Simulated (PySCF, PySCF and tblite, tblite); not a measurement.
# C5H10S2: a path driven as rotation about a bond, and NMR exchange

How fast is rotation about a bond in C5H10S2 (`CSSCC1CC1`), and when do the exchanging lines merge?

Computed with tblite 0.8.0 (tight binding) and PySCF 2.14.0 (DFT, with response routines of our own); each step states its level. Atoms count from 0 throughout.

## (1) The starting structure

17 atoms, charge 0, multiplicity 1; geometry from: force field or distance geometry start.

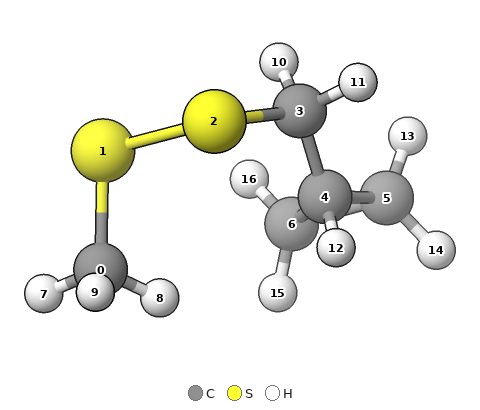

The starting geometry (carbon grey, sulfur yellow, hydrogen white), atoms numbered.

## (2) GFN2-xTB relaxation, start minimum

The job: settings as JSON, then the geometry in Å.

```
{"job": {"xc": "GFN2-xTB", "basis": "xTB", "kind": "relax"}, "charge": 0, "multiplicity": 1}
C      2.461400    -0.142700    -1.191800
S      1.609900    -1.731100    -1.033300
S      1.158500    -1.778500     0.983800
C     -0.550800    -1.130900     1.035700
C     -0.621500     0.326800     0.766600
C     -1.978900     0.980400     0.605900
C     -1.072800     0.848900    -0.588600
H      2.753800     0.001400    -2.230800
H      1.801900     0.683500    -0.910700
H      3.352300    -0.119100    -0.571400
H     -1.189500    -1.725900     0.370100
H     -0.921600    -1.315800     2.062900
H      0.116200     0.898100     1.321200
H     -2.857800     0.359100     0.641900
H     -2.113600     1.978800     1.033800
H     -0.605800     1.745100    -0.956400
H     -1.348600     0.134200    -1.348900
```

Command:

```console
$ OMP_NUM_THREADS=1 python ens_run.py task.json out
```

This one command runs the whole study; its stages follow in the order run.

The program printed:

```text
step      E/eV     max force
  0    -606.32935    1.191
  1    -606.36895    0.344
  2    -606.38053    0.295
  3    -606.38886    0.224
  4    -606.39275    0.178
  5    -606.39623    0.133
  6    -606.39806    0.093
  7    -606.39912    0.082
  8    -606.39996    0.099
  9    -606.40071    0.080
 10    -606.40118    0.039
 11    -606.40139    0.031
 12    -606.40154    0.040
 13    -606.40176    0.050
 14    -606.40206    0.047
 15    -606.40239    0.044
 16    -606.40269    0.045
 17    -606.40296    0.046
 18    -606.40323    0.047
 19    -606.40354    0.045
 20    -606.40387    0.046
 21    -606.40417    0.047
 22    -606.40443    0.043
 23    -606.40463    0.040
 24    -606.40482    0.038
 25    -606.40503    0.041
 26    -606.40524    0.042
 27    -606.40545    0.034
 28    -606.40565    0.034
 29    -606.40587    0.045
 30    -606.40620    0.066
 31    -606.40672    0.078
 32    -606.40735    0.076
 33    -606.40788    0.051
 34    -606.40820    0.039
 35    -606.40844    0.038
 36    -606.40868    0.039
 37    -606.40888    0.038
 38    -606.40899    0.022
 39    -606.40905    0.016
 40    -606.40908    0.014
 41    -606.40911    0.014
 42    -606.40914    0.013
 43    -606.40916    0.010
 44    -606.40918    0.009
 45    -606.40920    0.011
 46    -606.40922    0.014
 47    -606.40924    0.016
 48    -606.40926    0.012
 49    -606.40927    0.009
 50    -606.40929    0.011
 51    -606.40930    0.011
 52    -606.40931    0.009
 53    -606.40932    0.011
 54    -606.40934    0.008
 55    -606.40935    0.012
 56    -606.40936    0.011
 57    -606.40938    0.013
 58    -606.40940    0.015
 59    -606.40942    0.011
 60    -606.40943    0.011
 61    -606.40944    0.009
 62    -606.40945    0.010
 63    -606.40946    0.012
 64    -606.40948    0.015
 65    -606.40951    0.015
 66    -606.40953    0.010
 67    -606.40955    0.011
 68    -606.40957    0.010
 69    -606.40959    0.013
 70    -606.40961    0.011
 71    -606.40963    0.010
 72    -606.40965    0.010
 73    -606.40966    0.011
 74    -606.40968    0.013
 75    -606.40969    0.010
 76    -606.40971    0.010
 77    -606.40973    0.011
 78    -606.40975    0.016
 79    -606.40979    0.016
 80    -606.40984    0.016
 81    -606.40991    0.017
 82    -606.40996    0.014
 83    -606.41000    0.013
 84    -606.41002    0.009
 85    -606.41004    0.007
 86    -606.41004    0.005
 87    -606.41005    0.005
 88    -606.41005    0.004
 89    -606.41006    0.003
 90    -606.41006    0.003
 91    -606.41006    0.004
 92    -606.41006    0.004
 93    -606.41006    0.003
```

Relaxing gained 0.081 eV and moved the atoms by 0.12 Å on average (rms).

## (3) Relaxed scan, rotation

The job: settings as JSON, then the geometry in Å.

```
{"job": {"xc": "GFN2-xTB", "basis": "xTB", "coordinate": [["t", [0, 1, 2, 3], 1.0]], "kind": "drive"}, "charge": 0, "multiplicity": 1}
C      2.429572    -0.121377    -1.229220
S      1.481100    -1.672301    -1.073741
S      1.140220    -1.782302     0.921434
C     -0.564619    -1.113502     1.103616
C     -0.654168     0.359964     0.837022
C     -1.999281     0.958895     0.541724
C     -0.971942     0.854782    -0.542354
H      2.674679    -0.021653    -2.281000
H      1.820030     0.713604    -0.901885
H      3.334649    -0.197897    -0.635603
H     -1.208792    -1.682952     0.434959
H     -0.817966    -1.346394     2.138500
H      0.031500     0.948715     1.435931
H     -2.849798     0.295568     0.502797
H     -2.225394     1.932410     0.948099
H     -0.500177     1.762676    -0.888256
H     -1.126611     0.123794    -1.321931
```

The program printed:

```text
point  coordinate     E/eV
  0    112.400     -606.38224
  1    127.400     -606.32469
  2    142.400     -606.26637
  3    157.600     -606.22441
  4    172.800     -606.20441
  5    187.900     -606.20281
  6    203.100     -606.21992
  7    218.300     -606.25423
  8    233.300     -606.30032
  9    248.200     -606.35488
 10    262.900     -606.38100
 11    277.600     -606.36989
```

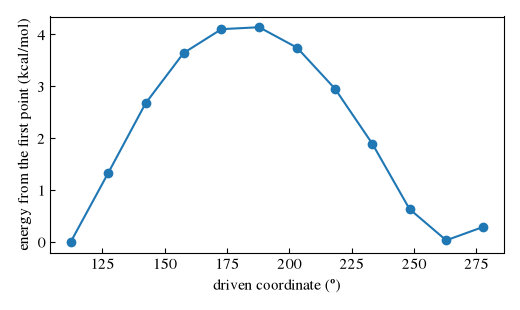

Energy along the scan.

## (4) Nudged elastic band, leg 1

The job, as its differences from that of step 3:

```diff
@@ -1,2 +1,2 @@
-{"job": {"xc": "GFN2-xTB", "basis": "xTB", "coordinate": [["t", [0, 1, 2, 3], 1.0]], "kind": "drive"}, "charge": 0, "multiplicity": 1}
+{"job": {"xc": "GFN2-xTB", "basis": "xTB", "kind": "neb"}, "charge": 0, "multiplicity": 1}
 C      2.429572    -0.121377    -1.229220
```

The program printed:

```text
image   E - E0 / eV
  0       0.0000
  1       0.0687
  2       0.1740
  3       0.2071
  4       0.1393
  5       0.0477
  6       0.0200
```

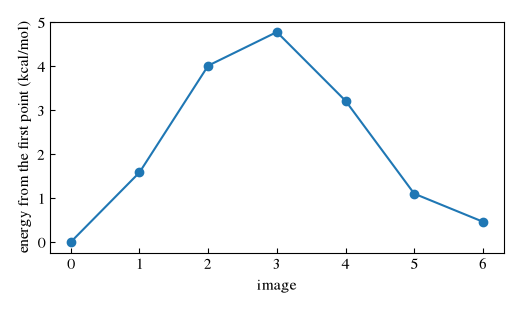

Energy along the band.

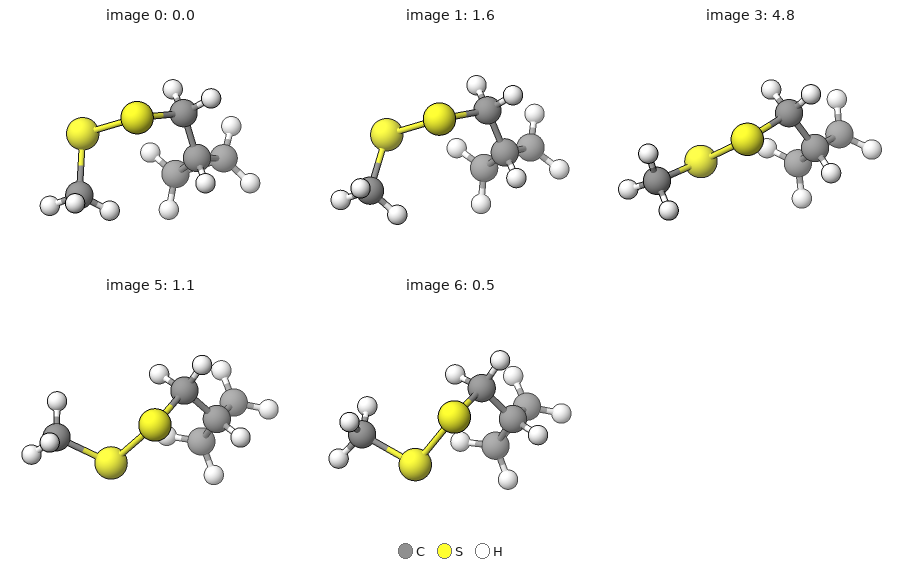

Images along the band, with energies in kcal/mol.

## (5) Saddle search, leg 1

The job: settings as JSON, then the geometry in Å.

```
{"job": {"xc": "GFN2-xTB", "basis": "xTB", "kind": "saddle"}, "charge": 0, "multiplicity": 1}
C      3.194426    -0.614597    -1.449592
S      1.410684    -0.415672    -1.206510
S      1.342039    -0.819425     0.836878
C     -0.467143    -0.833146     1.075331
C     -1.051402     0.545352     0.967398
C     -2.516406     0.708548     0.687224
C     -1.509962     1.058584    -0.364056
H      3.358080    -0.559115    -2.520887
H      3.723191     0.187817    -0.943614
H      3.504748    -1.581696    -1.066015
H     -0.894090    -1.517363     0.341742
H     -0.595616    -1.248223     2.076265
H     -0.591214     1.257068     1.642055
H     -3.108737    -0.184044     0.551516
H     -3.040680     1.511267     1.182330
H     -1.345007     2.099711    -0.593099
H     -1.412913     0.404934    -1.216966
```

The program printed:

```text
step      E/eV     max force
  0    -606.20292   0.0311
  1    -606.20360   0.0670
  2    -606.20348   0.0190
  3    -606.20386   0.0247
  4    -606.20369   0.0599
  5    -606.20392   0.0174
  6    -606.20384   0.0112
  7    -606.20376   0.0214
  8    -606.20378   0.0017
lowest wavenumbers (cm-1): -50.4 42.6 76.1 129.2 148.7 187.4
```

Point group C1; 1 imaginary mode, 50i cm⁻¹, carried by C0, S1, H8. Steps downhill from it reached both ends.

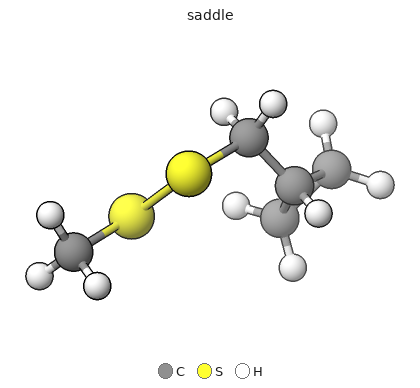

The saddle point.

## (6) Shieldings, start: PBE0/pcSseg-1

The job: settings as JSON, then the geometry in Å.

```
{"job": {"kind": "nmr", "xc": "PBE0", "basis": "pcSseg-1", "pop": false}, "charge": 0, "multiplicity": 1}
C      2.429572    -0.121377    -1.229220
S      1.481100    -1.672301    -1.073741
S      1.140220    -1.782302     0.921434
C     -0.564619    -1.113502     1.103616
C     -0.654168     0.359964     0.837022
C     -1.999281     0.958895     0.541724
C     -0.971942     0.854782    -0.542354
H      2.674679    -0.021653    -2.281000
H      1.820030     0.713604    -0.901885
H      3.334649    -0.197897    -0.635603
H     -1.208792    -1.682952     0.434959
H     -0.817966    -1.346394     2.138500
H      0.031500     0.948715     1.435931
H     -2.849798     0.295568     0.502797
H     -2.225394     1.932410     0.948099
H     -0.500177     1.762676    -0.888256
H     -1.126611     0.123794    -1.321931
```

The program printed:

```text
coarse grid: 14880 points
cycle   1  E = -992.2516250994  dE =  8.223e-01  |g| = 3.274e-01  |ddm| = 3.749e+00
cycle   2  E = -992.2529276146  dE = -1.303e-03  |g| = 3.368e-01  |ddm| = 5.997e-01
cycle   3  E = -992.2814541445  dE = -2.853e-02  |g| = 4.651e-02  |ddm| = 3.154e-01
cycle   4  E = -992.2819801382  dE = -5.260e-04  |g| = 1.635e-02  |ddm| = 8.904e-02
cycle   5  E = -992.2820454335  dE = -6.530e-05  |g| = 5.507e-03  |ddm| = 2.871e-02
cycle   6  E = -992.2820526192  dE = -7.186e-06  |g| = 1.306e-03  |ddm| = 6.459e-03
final grid: 133256 points
cycle   7  E = -992.3285983095  dE = -4.131e-05  |g| = 9.998e-03  |ddm| = 3.500e-02
cycle   8  E = -992.3285817630  dE =  1.655e-05  |g| = 1.274e-02  |ddm| = 2.135e-02
cycle   9  E = -992.3286233657  dE = -4.160e-05  |g| = 7.890e-04  |ddm| = 1.291e-02
cycle  10  E = -992.3286235212  dE = -1.555e-07  |g| = 2.565e-04  |ddm| = 1.224e-03
cycle  11  E = -992.3286235362  dE = -1.502e-08  |g| = 6.087e-05  |ddm| = 2.622e-04
cycle  12  E = -992.3286235371  dE = -8.722e-10  |g| = 1.820e-05  |ddm| = 9.208e-05
converged SCF energy = -992.3286235371

GIAO shielding tensors (ppm)
atom      isotropic    diamagn.    paramagn.     s11        s22        s33       span
  0 C      156.336     251.804     -95.468    128.252    154.047    186.710     58.458
  1 S      497.887    1056.083    -558.196    316.538    466.752    710.370    393.832
  2 S      418.035    1055.517    -637.482    278.668    387.021    588.416    309.748
  3 C      135.055     248.121    -113.066    121.281    129.522    154.362     33.080
  4 C      170.973     249.030     -78.058    135.552    160.631    216.734     81.182
  5 C      182.996     255.193     -72.197    152.974    177.099    218.914     65.941
  6 C      179.000     248.676     -69.676    146.548    179.678    210.776     64.228
  7 H       29.890      29.485       0.404     25.234     25.837     38.598     13.363
  8 H       29.038      32.304      -3.266     22.872     30.867     33.373     10.501
  9 H       29.262      29.584      -0.321     24.532     27.130     36.126     11.594
 10 H       29.939      30.755      -0.816     23.839     31.041     34.936     11.097
 11 H       28.732      29.711      -0.979     22.445     28.374     35.377     12.932
 12 H       30.768      31.669      -0.901     24.905     28.607     38.792     13.886
 13 H       31.734      31.278       0.456     25.416     29.089     40.696     15.280
 14 H       31.272      30.685       0.587     25.045     26.993     41.778     16.733
 15 H       31.068      30.681       0.387     25.560     27.443     40.200     14.640
 16 H       30.695      30.921      -0.225     25.659     28.434     37.993     12.334
```

It took 23 s on 1 thread of Arm Neoverse V1, shared host; peak memory 0.78 GiB.

Key values: HOMO -6.55 eV, LUMO -0.05 eV; dipole 2.30 D.

[end of part 1 of 2]
